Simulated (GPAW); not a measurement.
## A W chain with one N atom in line: relaxation, then transmission at several levels

How well does a W chain with one N atom in line conduct once its atoms have relaxed, and how much do cheaper levels lose?

Main program and level: GPAW 26.7.0; GPAW LCAO, PAW setups; relaxation of the junction within the symmetry of its start, lead ends held, in the first sound run; inputs show where later runs differ.

## Step 1: The structure

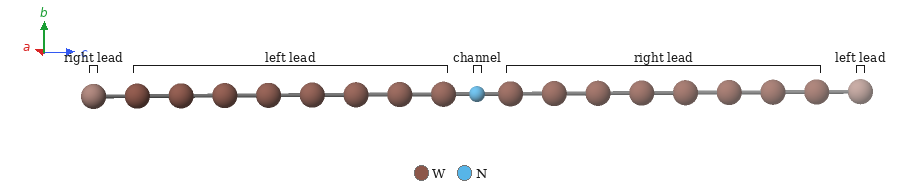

Start, viewed from the side, with the c axis across the page; tungsten brown, nitrogen blue. Some periodic images of atoms are drawn too.

The cell holds 17 atoms: 16 W and 1 N. Its edges and angles: a = 9.000 Å, b = 9.000 Å, c = 37.198 Å, α = 90.0°, β = 90.0°, γ = 90.0°. Regions: left lead, 8 atoms (8 W); channel, 1 atom (1 N); right lead, 8 atoms (8 W). Vacuum lies along a and b. The structure is stacked along c, and the current runs across the ab planes.

## Step 2: Relaxation

Transmission follows bond lengths closely, so the atoms between the held lead ends are relaxed first, within whatever symmetry the start has.

run.py

```python
import json
from ase import Atoms
from ase.constraints import FixAtoms
from ase.optimize import BFGS
from gpaw import GPAW, FermiDirac

device = Atoms(
    ['W', 'W', 'W', 'W', 'W', 'W', 'W', 'W', 'N', 'W', 'W', 'W', 'W', 'W', 'W', 'W', 'W'],
    positions=[
        [4.50000, 4.50000, 1.12500],
        [4.50000, 4.50000, 3.37500],
        [4.50000, 4.50000, 5.62500],
        [4.50000, 4.50000, 7.87500],
        [4.50000, 4.50000, 10.12500],
        [4.50000, 4.50000, 12.37500],
        [4.50000, 4.50000, 14.62500],
        [4.50000, 4.50000, 16.87500],
        [4.50000, 4.50000, 18.59880],
        [4.50000, 4.50000, 20.32260],
        [4.50000, 4.50000, 22.57260],
        [4.50000, 4.50000, 24.82260],
        [4.50000, 4.50000, 27.07260],
        [4.50000, 4.50000, 29.32260],
        [4.50000, 4.50000, 31.57260],
        [4.50000, 4.50000, 33.82260],
        [4.50000, 4.50000, 36.07260]],
    cell=[[9.0, 0.0, 0.0], [0.0, 9.0, 0.0], [0.0, 0.0, 37.1976]],
    pbc=True)

device.set_constraint(FixAtoms([0, 1, 2, 3, 4, 5, 6, 10, 11, 12, 13, 14, 15, 16]))
device.calc = GPAW(mode='lcao', basis='dzp', xc='PBE', h=0.18,
                   kpts={'size': (1, 1, 2), 'gamma': True},
                   symmetry={'tolerance': 1e-3, 'extra_ids': [1, 1, 1, 1, 1, 1, 1, 0, 0, 0, 1, 1, 1, 1, 1, 1, 1]},
                   occupations=FermiDirac(0.1), maxiter=250,
                   mixer=dict(beta=0.1, nmaxold=8, weight=100.0),
                   convergence=dict(density=0.0001), txt='relax.txt')
path = []
opt = BFGS(device, maxstep=0.15)
opt.attach(lambda: path.append((device.get_potential_energy(), device.positions.tolist(), device.get_forces().tolist())))
relaxed = bool(opt.run(fmax=0.05, steps=50))
json.dump(dict(relaxed=relaxed, path=path, positions=device.positions.tolist(), moments=device.get_magnetic_moments().tolist(),
               forces=device.get_forces(apply_constraint=False).tolist()), open('result.json', 'w'))
```

Run with:

```sh
$ OMP_NUM_THREADS=1 OPENBLAS_NUM_THREADS=1 python run.py
```

Log:

```text
Step          Energy          fmax
BFGS:    0      -92.072484        5.352295
BFGS:    1      -92.542514        0.867109
BFGS:    2      -92.555864        0.042595
```

Wall time 7 min (1 thread of Arm Neoverse V2, shared host); peak memory 2 GiB.

The steps of the relaxation:

```
step  energy less that of the first step (eV)  largest force (eV/Å)
   1                                   0.0000                5.3523
   2                                  -0.4865                0.8671
   3                                  -0.5024                0.0426
```

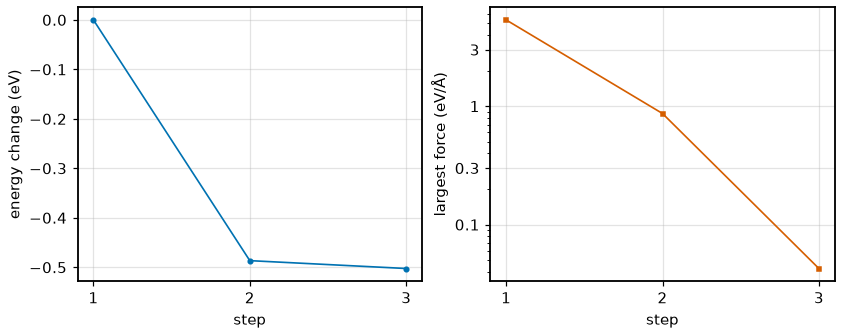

Energy and largest force along the relaxation.

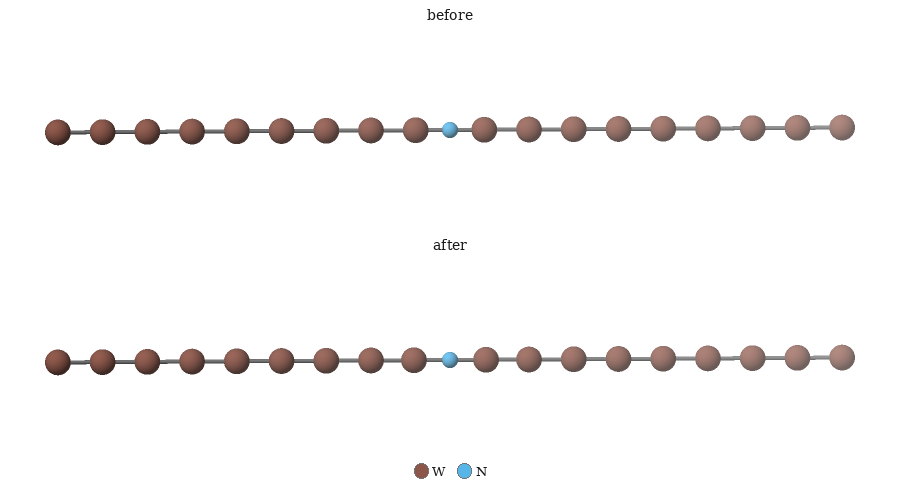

The structure before and after the relaxation, drawn at the same scale.

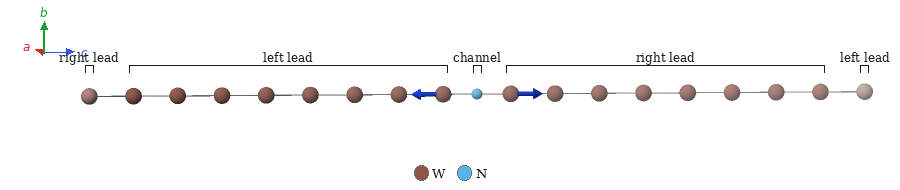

Displacements in the relaxation, exaggerated; the longest in the cell stands for 0.09 Å. Some periodic images of atoms are drawn too.

The atoms that moved most (Å):

```
atom     dx     dy      dz  length
  W8  0.000  0.000  -0.091   0.091
 W10  0.000  0.000   0.091   0.091
```

The relaxation lowered the energy of the cell by 0.502 eV (energies extrapolated to zero smearing; the optimiser's log prints free energies). The largest force left on a free atom is 0.043 eV/Å.

## Step 3: GPAW, dzp

Localised orbitals split the wire into layers that couple to their neighbours alone, which is what the Green's function method needs; double zeta with polarisation is the usual level for numbers.

This step: GPAW LCAO, PAW setups; Landauer transmission from Green's functions with principal layers (ASE), zero bias (GPAW 26.7.0).

run.py

```python
import json
import numpy as np
from ase import Atoms
from ase.transport.calculators import TransportCalculator
from gpaw import GPAW, FermiDirac
from gpaw.lcao.tools import get_lcao_hamiltonian
from scipy.linalg import eigh

# The junction with lead layers at both ends, along the third cell vector
device = Atoms(
    ['W', 'W', 'W', 'W', 'W', 'W', 'W', 'W', 'N', 'W', 'W', 'W', 'W', 'W', 'W', 'W', 'W'],
    positions=[
        [4.50000, 4.50000, 1.12500],
        [4.50000, 4.50000, 3.37500],
        [4.50000, 4.50000, 5.62500],
        [4.50000, 4.50000, 7.87500],
        [4.50000, 4.50000, 10.12500],
        [4.50000, 4.50000, 12.37500],
        [4.50000, 4.50000, 14.62500],
        [4.50000, 4.50000, 16.78376],
        [4.50000, 4.50000, 18.59880],
        [4.50000, 4.50000, 20.41384],
        [4.50000, 4.50000, 22.57260],
        [4.50000, 4.50000, 24.82260],
        [4.50000, 4.50000, 27.07260],
        [4.50000, 4.50000, 29.32260],
        [4.50000, 4.50000, 31.57260],
        [4.50000, 4.50000, 33.82260],
        [4.50000, 4.50000, 36.07260]],
    cell=[[9.0, 0.0, 0.0], [0.0, 9.0, 0.0], [0.0, 0.0, 37.1976]],
    pbc=True)

# One principal layer of the lead: the first 5 atoms of the device
lead = Atoms(
    ['W', 'W', 'W', 'W', 'W'],
    positions=[
        [4.50000, 4.50000, 1.12500],
        [4.50000, 4.50000, 3.37500],
        [4.50000, 4.50000, 5.62500],
        [4.50000, 4.50000, 7.87500],
        [4.50000, 4.50000, 10.12500]],
    cell=[[9.0, 0.0, 0.0], [0.0, 9.0, 0.0], [0.0, 0.0, 11.25]],
    pbc=True)

settings = dict(mode='lcao', basis='dzp', xc='PBE', h=0.18,
                occupations=FermiDirac(0.1), maxiter=250,
                mixer=dict(beta=0.1, nmaxold=8, weight=100.0),
                convergence=dict(density=0.0001))
energies = np.arange(-2, 2 + 1e-9, 0.025)
eta = 0.0001
n1, n2 = 1, 1
# k and -k transmit alike, so half of the mesh across the current serves
mesh = [(i, j) for i in range(n1) for j in range(n2) if (i, j) <= (-i % n1, -j % n2)]
weights = np.array([1 if (i, j) == (-i % n1, -j % n2) else 2 for i, j in mesh]) / (n1 * n2)

# [... helper functions left out ...]
fermi_lead = ground_state(lead, (1, 1, 10), 'lead.txt')
fermi_device = ground_state(device, (1, 1, 2), 'device.txt')
# [... loop over the mesh left out, but for ...]
        # Shift the lead onto the potential of the device's first layer
        shift = ((H[:, 0, 0] - H0[:, 0, 0]) / S0[0, 0]).real.mean()
# [...]
kT = 8.617333e-5 * 300
bias = [0.1, 0.2, 0.5, 1.0, 1.5, 2.0]
# [... integrals and printing left out ...]
```

Log:

```text
basis functions: device 477, principal layer 145
Fermi level: lead -2.6611 eV, device -2.7219 eV; lead shifted by -0.0147 eV
largest coupling past the next layer 7.88e-06 eV, largest misfit of the first layer 0.124 eV
  E-E_F (eV)   T (one spin)  [channel counts left out]
    -2.000    2.3266e+00
    -1.975    2.3300e+00
    -1.950    2.3329e+00
    -1.925    2.3350e+00
    -1.900    2.3362e+00
    -1.875    2.3365e+00
    -1.850    2.3358e+00
    -1.825    2.3340e+00
    -1.800    2.3314e+00
    -1.775    2.3278e+00
    -1.750    2.3227e+00
    -1.725    2.3180e+00
    -1.700    2.3126e+00
    -1.675    2.3054e+00
    -1.650    2.2980e+00
    -1.625    2.2900e+00
[...]
1.825    6.7985e-01
     1.850    6.2211e-01
     1.875    6.2143e-01
     1.900    6.2032e-01
     1.925    6.1875e-01
     1.950    6.1671e-01
     1.975    6.1417e-01
     2.000    6.1115e-01
conductance at 300 K: 1.8874 G0 a cell; thermopower 0.913 uV/K
current from the zero-bias T(E) at 0.1 V: 14.621 uA
current from the zero-bias T(E) at 0.2 V: 29.223 uA
current from the zero-bias T(E) at 0.5 V: 72.723 uA
current from the zero-bias T(E) at 1.0 V: 143.43 uA
current from the zero-bias T(E) at 1.5 V: 211.47 uA
current from the zero-bias T(E) at 2.0 V: 277.89 uA
```

The job ended after 4.5 min (1 thread; peak memory 2.2 GiB).

Numbers from this step:

| Property | Result |
| --- | --- |
| conductance | 1.887 G₀ |
| largest coupling past the next principal layer | 7.88e-6 eV |
| largest misfit of the first principal layer | 0.1242 eV |
| shift that aligns the lead | -0.01469 eV |
| basis functions of the junction | 477 |
| basis functions of a principal layer | 145 |
| transmission at the Fermi level (one spin) | 1.888 |

One spin. Transmission, zone mean against energy, zero at the Fermi level:

```
energy (eV)  transmission, zone mean
    -2.0000                     2.33
    -1.7500                     2.32
    -1.5000                     2.24
    -1.2500                     2.11
    -1.0000                     1.98
    -0.7500                     1.89
    -0.5000                     1.90
    -0.2500                     1.91
     0.0000                     1.89
     0.2500                     1.81
     0.5000                     1.68
     0.7500                     1.55
     1.0000                     1.45
     1.2500                     1.36
     1.5000                     1.24
     1.7000                     1.53
     1.7500                    0.673
     2.0000                    0.611
```

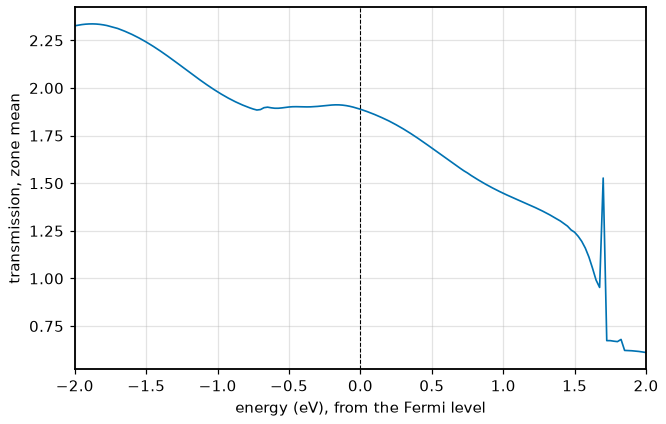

Transmission, zone mean against energy.

Not self-consistent under bias; the bias window is split evenly. Current through one cell, from the zero-bias transmission against bias:

```
bias (V)  current through one cell, from the zero-bias transmission (μA)
   0.100                                                            14.6
   0.200                                                            29.2
   0.500                                                            72.7
   1.000                                                             143
   1.500                                                             211
   2.000                                                             278
```

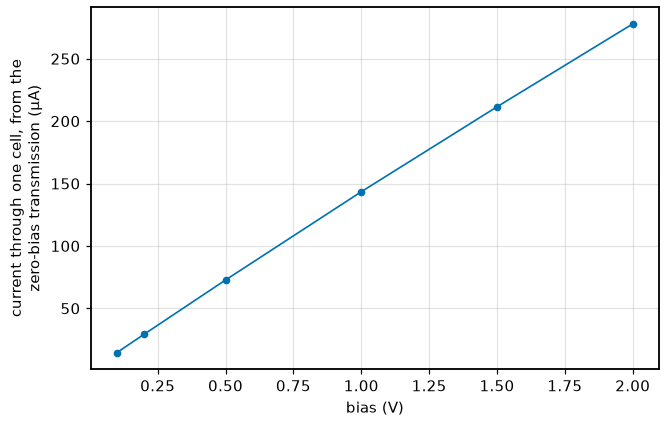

Current through one cell, from the zero-bias transmission, plotted against bias.

The transmission of the three most open eigenchannels by energy, zero at the Fermi level:

```
energy (eV)  channel 1  channel 2  channel 3
     -2.000      0.863      0.863      0.584
     -1.500      0.807      0.807      0.604
     -1.000      0.682      0.682      0.590
     -0.500      0.626      0.626      0.572
      0.000      0.618      0.618      0.564
      0.500      0.550      0.533      0.533
      1.000      0.528      0.421      0.421
      1.500      0.520      0.304      0.304
      2.000      0.516     0.0954     8.5e-8
```

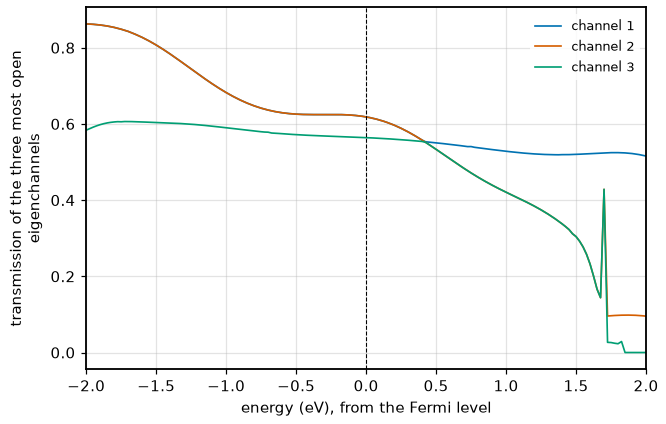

Transmission of the three most open eigenchannels, plotted against energy.

Couplings past the next layer reach 7.9e-6 eV, small enough to drop; the matrix elements of the cell's first layer differ from the bulk lead's by up to 0.12 eV. That layer keeps its own values in the calculation, and only beyond it is the lead taken as perfect. The Fermi levels of lead and junction count from different zeros of potential, one for each periodic cell; with both set to zero, the small remaining shift is what aligns them. Without spin-orbit coupling, which is large for these atoms, channel counts and T are those of the scalar-relativistic bands. By hand: G = 1.887 × 77.48 μS = 146 μS, a resistance of 6.84 kΩ; at 0.1 V a linear junction would pass 14.6 μA, and the integral over the bias window gives 14.6 μA.

## Step 4: Single-zeta polarised basis

The second zeta is dropped, the polarisation orbitals stay.

run.py: that of step 3 with these lines changed.

```diff
@@ -44,3 +44,3 @@
 
-settings = dict(mode='lcao', basis='dzp', xc='PBE', h=0.18,
+settings = dict(mode='lcao', basis='szp(dzp)', xc='PBE', h=0.18,
                 occupations=FermiDirac(0.1), maxiter=250,
```

Log:

```text
basis functions: device 265, principal layer 80
Fermi level: lead -2.6335 eV, device -2.7254 eV; lead shifted by -0.0233 eV
largest coupling past the next layer 7.88e-06 eV, largest misfit of the first layer 0.115 eV
  E-E_F (eV)   T (one spin)  [channel counts left out]
    -2.000    2.3209e+00
    -1.975    2.3286e+00
    -1.950    2.3349e+00
    -1.925    2.3396e+00
    -1.900    2.3428e+00
    -1.875    2.3446e+00
    -1.850    2.3449e+00
    -1.825    2.3440e+00
    -1.800    2.3419e+00
    -1.775    2.3388e+00
    -1.750    2.3347e+00
    -1.725    2.3301e+00
    -1.700    2.3245e+00
    -1.675    2.3183e+00
    -1.650    2.3114e+00
    -1.625    2.3039e+00
[...]
1.825    5.9872e-01
     1.850    5.9440e-01
     1.875    5.9327e-01
     1.900    5.9155e-01
     1.925    5.8922e-01
     1.950    5.8628e-01
     1.975    5.8275e-01
     2.000    5.7868e-01
conductance at 300 K: 1.9358 G0 a cell; thermopower 0.8889 uV/K
current from the zero-bias T(E) at 0.1 V: 14.996 uA
current from the zero-bias T(E) at 0.2 V: 29.976 uA
current from the zero-bias T(E) at 0.5 V: 74.627 uA
current from the zero-bias T(E) at 1.0 V: 147.34 uA
current from the zero-bias T(E) at 1.5 V: 217.46 uA
current from the zero-bias T(E) at 2.0 V: 285.96 uA
```

It took 2.3 min on 1 thread; peak memory 2.1 GiB.

Numbers from this step:

```
conductance                                 : 1.936 G₀
largest misfit of the first principal layer : 0.1148 eV
shift that aligns the lead                  : -0.02330 eV
basis functions of the junction             : 265
basis functions of a principal layer        : 80
transmission at the Fermi level (one spin)  : 1.937
```

One spin. Table of transmission, zone mean by energy, zero at the Fermi level:

```
energy (eV)  transmission, zone mean
     -2.000                     2.32
     -1.800                     2.34
     -1.600                     2.30
     -1.400                     2.21
     -1.200                     2.11
     -1.000                     2.01
     -0.800                     1.94
     -0.600                     1.94
     -0.400                     1.95
     -0.200                     1.96
      0.000                     1.94
      0.200                     1.88
      0.400                     1.79
      0.600                     1.69
      0.800                     1.60
      1.000                     1.52
      1.200                     1.45
      1.400                     1.40
      1.600                     1.34
      1.800                    0.633
      2.000                    0.579
```

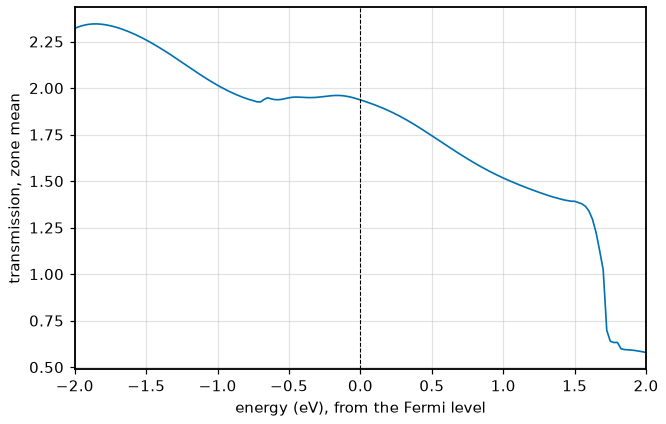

Transmission, zone mean against energy.

Not self-consistent under bias; the bias window is split evenly. The current through one cell, from the zero-bias transmission by bias:

```
bias (V)  current through one cell, from the zero-bias transmission (μA)
   0.100                                                            15.0
   0.200                                                            30.0
   0.500                                                            74.6
   1.000                                                             147
   1.500                                                             217
   2.000                                                             286
```

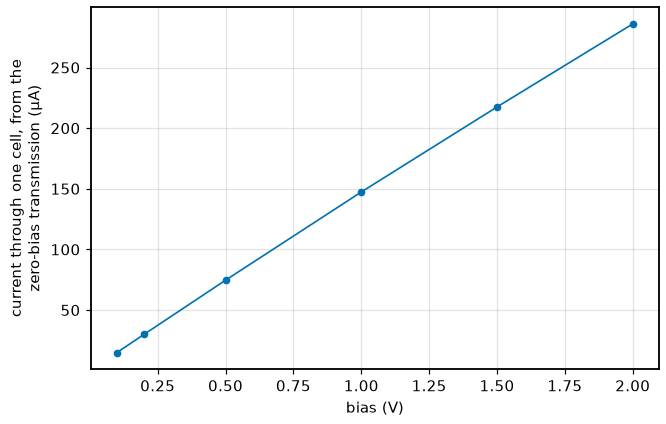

Current through one cell, from the zero-bias transmission, plotted against bias.

Table of transmission of the three most open eigenchannels by energy, zero at the Fermi level:

```
energy (eV)  channel 1  channel 2  channel 3
    -2.0000      0.878      0.878      0.549
    -1.7500      0.864      0.864      0.589
    -1.5000      0.823      0.823      0.592
    -1.2500      0.763      0.763      0.591
    -1.0000      0.706      0.706      0.582
    -0.7500      0.669      0.669      0.571
    -0.5000      0.657      0.657      0.562
    -0.2500      0.659      0.659      0.556
     0.0000      0.655      0.655      0.552
     0.2500      0.627      0.627      0.549
     0.5000      0.575      0.575      0.544
     0.7500      0.536      0.517      0.517
     1.0000      0.526      0.469      0.469
     1.2500      0.521      0.428      0.428
     1.5000      0.528      0.395      0.395
     1.7500      0.541     0.0525     0.0226
     2.0000      0.528     0.0510     4.8e-8
```

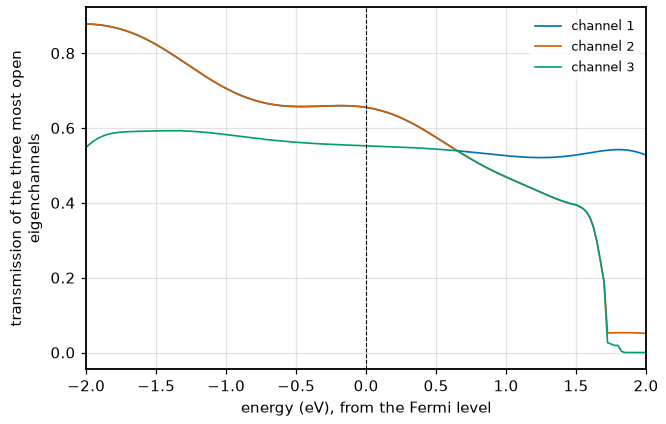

Transmission of the three most open eigenchannels, plotted against energy.

The conductance, 1.94 G₀, lies 2.6 % above that of the dzp run.

## Step 5: Minimal basis

One function for each valence shell of the setup, as for a first survey of a large system.

run.py: that of step 4 with these lines changed.

```diff
@@ -44,3 +44,3 @@
 
-settings = dict(mode='lcao', basis='szp(dzp)', xc='PBE', h=0.18,
+settings = dict(mode='lcao', basis='sz(dzp)', xc='PBE', h=0.18,
                 occupations=FermiDirac(0.1), maxiter=250,
```

Log:

```text
basis functions: device 212, principal layer 65
Fermi level: lead -2.6779 eV, device -2.7742 eV; lead shifted by -0.0321 eV
largest coupling past the next layer 7.88e-06 eV, largest misfit of the first layer 0.102 eV
  E-E_F (eV)   T (one spin)  [channel counts left out]
    -2.000    2.3033e+00
    -1.975    2.3109e+00
    -1.950    2.3170e+00
[...]
1.975    5.6082e-01
     2.000    5.5532e-01
conductance at 300 K: 1.9131 G0 a cell; thermopower 0.8531 uV/K
current from the zero-bias T(E) at 0.1 V: 14.821 uA
current from the zero-bias T(E) at 0.2 V: 29.629 uA
current from the zero-bias T(E) at 0.5 V: 73.807 uA
current from the zero-bias T(E) at 1.0 V: 145.92 uA
current from the zero-bias T(E) at 1.5 V: 215.71 uA
current from the zero-bias T(E) at 2.0 V: 283.9 uA
```

Elapsed: 1.7 min, on 1 thread; peak memory 2 GiB.

Numbers from this step:

- conductance: 1.913 G₀
- largest misfit of the first principal layer: 0.1018 eV
- shift that aligns the lead: -0.03207 eV
- basis functions of the junction: 212
- basis functions of a principal layer: 65
- transmission at the Fermi level (one spin): 1.914

The conductance, 1.91 G₀, lies 1.4 % above that of the dzp run.

## Step 6: RPBE in the dzp basis: xc = "RPBE"

Back in the dzp basis, the functional changes from PBE to RPBE, to set the spread between functionals beside that between bases.

run.py: that of step 5 with these lines changed.

```diff
@@ -44,3 +44,3 @@
 
-settings = dict(mode='lcao', basis='sz(dzp)', xc='PBE', h=0.18,
+settings = dict(mode='lcao', basis='dzp', xc='RPBE', h=0.18,
                 occupations=FermiDirac(0.1), maxiter=250,
```

Log:

```text
basis functions: device 477, principal layer 145
Fermi level: lead -2.5814 eV, device -2.6416 eV; lead shifted by -0.0139 eV
largest coupling past the next layer 7.82e-06 eV, largest misfit of the first layer 0.130 eV
  E-E_F (eV)   T (one spin)  channels
    -2.000    2.3283e+00    4.0000
    -1.975    2.3316e+00    4.0000
    -1.950    2.3346e+00    4.0000
[...]
1.975    6.2576e-01    2.0000
     2.000    6.2318e-01    2.0000
conductance at 300 K: 1.8809 G0 a cell; thermopower 0.9169 uV/K
current from the zero-bias T(E) at 0.1 V: 14.571 uA
current from the zero-bias T(E) at 0.2 V: 29.124 uA
current from the zero-bias T(E) at 0.5 V: 72.482 uA
current from the zero-bias T(E) at 1.0 V: 142.97 uA
current from the zero-bias T(E) at 1.5 V: 210.82 uA
current from the zero-bias T(E) at 2.0 V: 277.05 uA
```

Wall time 4.3 min (1 thread); peak memory 2.2 GiB.

Numbers from this step:

- conductance: 1.881 G₀
- largest coupling past the next principal layer: 7.82e-6 eV
- largest misfit of the first principal layer: 0.1303 eV
- shift that aligns the lead: -0.01389 eV
- basis functions of the junction: 477
- basis functions of a principal layer: 145
- transmission at the Fermi level (one spin): 1.882
- open channels of the lead at the Fermi level (one spin): 6

The conductance, 1.88 G₀, lies 0.3 % below that of the dzp run.

[end of part 1 of 2]

[Logs are printed without paths, hosts, clocks, repeated set-up lines and the standing remarks that a program may print on its own settings, such as how far it seeks lower states.]

[Hosts, paths, dates, database ids (printed as entryN), source tags and the programs' standing remarks are cut or masked in the printed files.]
